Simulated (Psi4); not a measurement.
**Run report: C$_{2}$H$_{5}$O (charge −1), property calculation (part 1 of 2)**

System: C$_{2}$H$_{5}$O, charge −1, SMILES CC[O-].
Method: OMP3/DZ, RHF (Psi4 1.11).

The geometry comes from this level: GFN2-xTB.

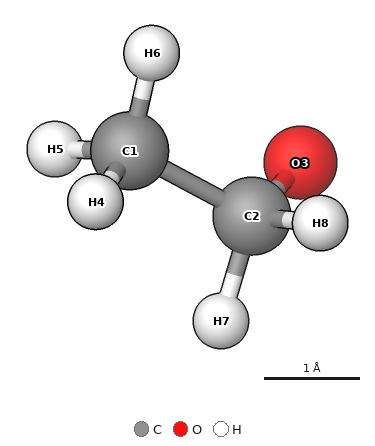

Figure 1. The structure (ball-and-stick view, seen at a tilt; atoms are numbered from 1 in the order of the input).

**Input file (c2h5o.py)**
```python
import psi4

psi4.set_memory('1600 MB')
psi4.set_num_threads(1)
psi4.core.set_output_file('c2h5o.out', False)

molecule = psi4.geometry("""
-1 1
C
C 1 1.578858
O 2 1.295146 1 116.11659
H 1 1.09393 2 111.20336 3 -179.68008
H 1 1.089575 4 109.06556 2 120.92825
H 1 1.089663 5 108.3195 4 -118.60433
H 2 1.161761 3 114.68554 1 120.91288
H 2 1.161605 7 102.52978 3 -124.91923
units angstrom
symmetry c1
""")

psi4.set_options({
    'basis': 'DZ',
    'reference': 'rhf',
    'mp_type': 'conv',
    'scf_initial_accelerator': 'adiis',
    'diis_max_vecs': 15,
    'orbital_optimizer_package': 'ooo',
})

E, wfn = psi4.energy("omp3", return_wfn=True)
psi4.oeprop(wfn, "MULLIKEN_CHARGES", "QUADRUPOLE", "NO_OCCUPATIONS", "WIBERG_LOWDIN_INDICES")
print(f'omp3 energy: {E:.10f} Eh')
```

Hardware: 1 thread of Intel Xeon (Sapphire Rapids), 176 GiB of memory available, shared host.

Launch command:
```bash
python c2h5o.py
```

**What the program printed**
```
=> Loading Basis Set <=

    Name: DZ
    Role: ORBITAL
    Keyword: BASIS

         ---------------------------------------------------------
                                   SCF
                              RHF Reference
                        1 Threads,   1525 MiB Core
         ---------------------------------------------------------

  ==> Geometry <==

    Molecular point group: c1
    Full point group: C1

    Geometry (in Angstrom), charge = -1, multiplicity = 1:

       Center              X                  Y                   Z               Mass
    ------------   -----------------  -----------------  -----------------  -----------------
         C           -0.000016545560     0.383483846824    -1.241668766062    12.000000000000
         C           -0.000016545560     0.383483846824     0.337189233938    12.000000000000
         O           -0.000016545560    -0.779427945610     0.907311435168    15.994914619570
         H            0.005678050544     1.403341723831    -1.637320541214     1.007825032230
         H           -0.886304630581    -0.134821881961    -1.606396448701     1.007825032230
         H            0.880270920550    -0.145046730557    -1.606517857265     1.007825032230
         H           -0.905660985899     1.057857943003     0.610532145327     1.007825032230
         H            0.906673245734     1.056603124737     0.609494643526     1.007825032230

  Running in c1 symmetry.

  Rotational constants: A =      1.32165  B =      0.31861  C =      0.28471 [cm^-1]
  Rotational constants: A =  39622.09803  B =   9551.58704  C =   8535.38246 [MHz]
  Nuclear repulsion =   74.340913790709052

  Charge       = -1
  Multiplicity = 1
  Electrons    = 26
  Nalpha       = 13
  Nbeta        = 13

  ==> Algorithm <==

  SCF Algorithm Type is PK.
  DIIS enabled.
  MOM disabled.
  Fractional occupation disabled.
  Guess Type is SAD.
  Energy threshold   = 1.00e-08
  Density threshold  = 1.00e-08
  Integral threshold = 1.00e-12

  ==> Primary Basis <==

  Basis Set: DZ
    Blend: DZ
    Number of shells: 28
    Number of basis functions: 40
    Number of Cartesian functions: 40
    Spherical Harmonics?: false
    Max angular momentum: 1

  ==> Integral Setup <==

  Using in-core PK algorithm.
   Calculation information:
      Number of atoms:                   8
      Number of AO shells:              28
      Number of primitives:             62
      Number of atomic orbitals:        40
      Number of basis functions:        40

      Integral cutoff                 1.00e-12
      Number of threads:                 1

  Performing in-core PK
  Using 673220 doubles for integral storage.
  We computed 80180 shell quartets total.
  Whereas there are 82621 unique shell quartets.

  ==> DiskJK: Disk-Based J/K Matrices <==

    J tasked:                  Yes
    K tasked:                  Yes
    wK tasked:                  No
    Memory [MiB]:             1144
    Schwarz Cutoff:          1E-12

  Minimum eigenvalue in the overlap matrix is 7.9664460519E-03.
  Reciprocal condition number of the overlap matrix is 1.5968701815E-03.
    Using symmetric orthogonalization.

  ==> Pre-Iterations <==

  SCF Guess: Superposition of Atomic Densities via on-the-fly atomic UHF (no occupation information).

   -------------------------
    Irrep   Nso     Nmo
   -------------------------
     A         40      40
   -------------------------
    Total      40      40
   -------------------------

  ==> Iterations <==

                        Total Energy        Delta E     RMS |[F,P]|

   @RHF iter SAD:  -152.54415802409278   -1.52544e+02   0.00000e+00
   @RHF iter   1:  -153.19791464537309   -1.53198e+02   1.53004e-02 ADIIS+DIIS
   @RHF iter   2:  -153.31379462812191   -1.15880e-01   1.13544e-02 EDIIS+DIIS
   @RHF iter   3:  -153.39628767479326   -8.24930e-02   1.24859e-03 ADIIS+DIIS
   @RHF iter   4:  -153.39784580288131   -1.55813e-03   4.13695e-04 ADIIS+DIIS
   @RHF iter   5:  -153.39807718098558   -2.31378e-04   8.97257e-05 ADIIS+DIIS
   @RHF iter   6:  -153.39809072845321   -1.35475e-05   2.46576e-05 DIIS
   @RHF iter   7:  -153.39809173551896   -1.00707e-06   7.84659e-06 DIIS
   @RHF iter   8:  -153.39809181524862   -7.97297e-08   4.14700e-06 DIIS
   @RHF iter   9:  -153.39809183719257   -2.19439e-08   4.56306e-07 DIIS
   @RHF iter  10:  -153.39809183768176   -4.89194e-10   1.40799e-07 DIIS
   @RHF iter  11:  -153.39809183771638   -3.46176e-11   4.67792e-08 DIIS
   @RHF iter  12:  -153.39809183771877   -2.38742e-12   9.97708e-09 Converged
  Energy and wave function converged.

  ==> Post-Iterations <==

    Orbital Energies [Eh]
    ---------------------

    Doubly Occupied:

       1A    -20.179367     2A    -11.054105     3A    -11.018168
       4A     -1.022694     5A     -0.770119     6A     -0.565479
       7A     -0.398775     8A     -0.375640     9A     -0.310964
      10A     -0.295641    11A     -0.259289    12A     -0.088640
      13A     -0.084118

    Virtual:

      14A      0.439035    15A      0.466997    16A      0.518939
      17A      0.529275    18A      0.553460    19A      0.599605
      20A      0.607003    21A      0.671112    22A      0.676655
      23A      0.689636    24A      0.711343    25A      0.900020
      26A      1.038650    27A      1.239253    28A      1.280758
      29A      1.354228    30A      1.363424    31A      1.376962
      32A      1.476187    33A      1.560884    34A      1.597521
      35A      1.603527    36A      1.740922    37A      2.260289
      38A     24.105548    39A     24.218536    40A     43.793470

    Final Occupation by Irrep:
              A
    DOCC [    13 ]
    NA   [    13 ]
    NB   [    13 ]

  @RHF Final Energy:  -153.39809183771908

   => Energetics <=

    Nuclear Repulsion Energy =             74.3409137907090525
    One-Electron Energy =                -362.6320150938488496
    Two-Electron Energy =                 134.8930094654207039
    Total Energy =                       -153.3980918377190790

Computation Completed

Properties will be evaluated at   0.000000,   0.000000,   0.000000 [a0]

Properties computed using the SCF density matrix

 Multipole Moments:

 ------------------------------------------------------------------------------------
     Multipole            Electronic (a.u.)      Nuclear  (a.u.)        Total (a.u.)
 ------------------------------------------------------------------------------------

 L = 1.  Multiply by 2.5417464519 to convert [e a0] to [Debye]
 Dipole X            :         -0.0006955            0.0006155           -0.0000801
 Dipole Y            :         -1.9696702            3.0317193            1.0620491
 Dipole Z            :          2.0637958           -3.3988496           -1.3350539
 Magnitude           :                                                    1.7059652

 ------------------------------------------------------------------------------------

	total time  =          0 seconds =       0.00 minutes
 MINTS: Wrapper to libmints.

   Calculation information:
      Number of threads:                 1
      Number of atoms:                   8
      Number of AO shells:              28
      Number of SO shells:              28
      Number of primitives:             62
      Number of atomic orbitals:        40
      Number of basis functions:        40

      Number of irreps:                  1
      Integral cutoff                 1.00e-12
      Number of functions per irrep: [  40 ]

 OEINTS: Overlap, kinetic, potential, dipole, and quadrupole integrals
         stored in file 35.

      Computing two-electron integrals...done
      Computed 279244 non-zero two-electron integrals.
        Stored in file 33.

  Module OCC Options:
  ----------------------------------------------------------------------------
  ACTIVE                        => (empty)
  BASIS_RELATIVISTIC            => (empty)
  BENCH                         => (empty)
  CACHELEVEL                    => (empty)
  CCL_ENERGY                    => (empty)
  CC_MAXITER                    => (empty)
  CC_TYPE                       => (empty)
  CEPA_OS_SCALE                 => (empty)
  CEPA_SOS_SCALE                => (empty)
  CEPA_SS_SCALE                 => (empty)
  CEPA_TYPE                     => (empty)
  CI_TYPE                       => (empty)
  CUBEPROP_BASIS_FUNCTIONS      => (empty)
  CUBEPROP_FILEPATH             => (empty)
  CUBEPROP_ISOCONTOUR_THRESHOLD => (empty)
  CUBEPROP_ORBITALS             => (empty)
  CUBEPROP_TASKS                => (empty)
  CUBIC_BASIS_TOLERANCE         => (empty)
  CUBIC_BLOCK_MAX_POINTS        => (empty)
  CUBIC_GRID_OVERAGE            => (empty)
  CUBIC_GRID_SPACING            => (empty)
  CUTOFF                        => (empty)
  DDX                           => (empty)
  DEBUG                         => (empty)
  DERTYPE                       => (empty)
  DF_BASIS_CC                   => (empty)
  DIE_IF_NOT_CONVERGED          => (empty)
  DIIS_MAX_VECS                 => 15              !
  DIIS_MIN_VECS                 => (empty)
  DKH_ORDER                     => (empty)
  DOCC                          => (empty)
  DO_DIIS                       => (empty)
  DO_LEVEL_SHIFT                => (empty)
  DO_SCS                        => (empty)
  DO_SOS                        => (empty)
  E3_SCALE                      => (empty)
  EA_POLES                      => (empty)
  EKT_EA                        => (empty)
  EKT_IP                        => (empty)
  EP_EA_POLES                   => (empty)
  EP_IP_POLES                   => (empty)
  EP_MAXITER                    => (empty)
  EXTERNAL_POTENTIAL_SYMMETRY   => (empty)
  E_CONVERGENCE                 => 1e-06           !
  FREEZE_CORE                   => (empty)
  FREEZE_CORE_POLICY            => (empty)
  FROZEN_DOCC                   => (empty)
  FROZEN_UOCC                   => (empty)
  INTEGRAL_PACKAGE              => (empty)
  IP_POLES                      => (empty)
  LEVEL_SHIFT                   => (empty)
  LITERAL_CFOUR                 => (empty)
  LS_THC_BASIS_TOLERANCE        => (empty)
  LS_THC_DF                     => (empty)
  LS_THC_PRUNING_SCHEME         => (empty)
  LS_THC_RADIAL_POINTS          => (empty)
  LS_THC_SPHERICAL_POINTS       => (empty)
  LS_THC_S_EPSILON              => (empty)
  LS_THC_WEIGHTS_TOLERANCE      => (empty)
  MAT_NUM_COLUMN_PRINT          => (empty)
  MAX_MOGRAD_CONVERGENCE        => (empty)
  MAX_RADIAL_MOMENT             => (empty)
  MBIS_D_CONVERGENCE            => (empty)
  MBIS_MAXITER                  => (empty)
  MBIS_PRUNING_SCHEME           => (empty)
  MBIS_RADIAL_POINTS            => (empty)
  MBIS_SPHERICAL_POINTS         => (empty)
  MOGRAD_DAMPING                => (empty)
  MOLDEN_WITH_VIRTUAL           => (empty)
  MO_MAXITER                    => (empty)
  MO_READ                       => (empty)
  MO_STEP_MAX                   => (empty)
  MO_WRITE                      => (empty)
  MP2_OS_SCALE                  => (empty)
  MP2_SOS_SCALE                 => (empty)
  MP2_SOS_SCALE2                => (empty)
  MP2_SS_SCALE                  => (empty)
  MP2_TYPE                      => (empty)
  MP_TYPE                       => CONV            !
  NAT_ORBS                      => (empty)
  NUM_FROZEN_DOCC               => (empty)
  NUM_FROZEN_UOCC               => (empty)
  NUM_GPUS                      => (empty)
  OCC_ORBS_PRINT                => (empty)
  OEPROP                        => (empty)
  OPT_METHOD                    => (empty)
  ORBITAL_OPTIMIZER_PACKAGE     => OOO             !
  ORB_OPT                       => TRUE            !
  ORB_RESP_SOLVER               => (empty)
  ORTH_TYPE                     => (empty)
  OS_SCALE                      => (empty)
  PARENT_SYMMETRY               => (empty)
  PCG_BETA_TYPE                 => (empty)
  PCG_CONVERGENCE               => (empty)
  PCG_MAXITER                   => (empty)
  PCM                           => (empty)
  PE                            => (empty)
  PRINT                         => (empty)
  PRINT_NOONS                   => (empty)
  PROPERTIES                    => (empty)
  PROPERTIES_ORIGIN             => (empty)
  PUREAM                        => (empty)
  QC_MODULE                     => (empty)
  RAS1                          => (empty)
  RAS2                          => (empty)
  RAS3                          => (empty)
  RAS4                          => (empty)
  RELATIVISTIC                  => (empty)
  RELAXED                       => (empty)
  REMP_A                        => (empty)
  RESTRICTED_DOCC               => (empty)
  RESTRICTED_UOCC               => (empty)
  RMS_MOGRAD_CONVERGENCE        => (empty)
  R_CONVERGENCE                 => (empty)
  SCF_TYPE                      => (empty)
  SCREENING                     => (empty)
  SCS_TYPE                      => (empty)
  SOCC                          => (empty)
  SOS_TYPE                      => (empty)
  SPIN_SCALE_TYPE               => NONE            !
  SS_SCALE                      => (empty)
  SYMMETRIZE                    => (empty)
  TPDM_ABCD_TYPE                => (empty)
```

The Psi4 run behind this (8 atoms in its input) took 4.8 s of wall time on one thread of Intel Xeon Platinum 8488C (Sapphire Rapids). The machine was shared with other jobs, which can slow a run.
